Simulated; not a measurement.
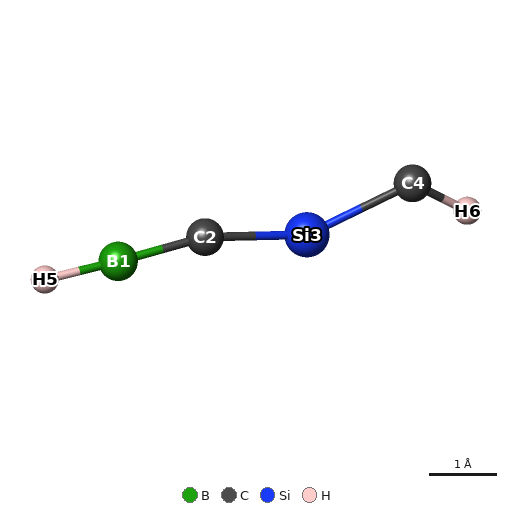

Numbered structure. Charge +1, singlet. The geometry was computed by an optimisation with PBE0-D4/def2-TZVP. No frequency run is at hand to confirm it as a minimum.

Give these bond angles: C2–B1–H5, B1–C2–Si3, C2–Si3–C4, Si3–C4–H6.

```tsv
angle	degrees
C2–B1–H5	178.0
B1–C2–Si3	164.0
C2–Si3–C4	151.5
Si3–C4–H6	124.7
```

Timing: the PBE0-D4/def2-TZVP run behind this (6 atoms in its input) took 21 s of wall time on 2 threads of Arm Neoverse V1. The host was shared, so the time is rough. The program was a development build.
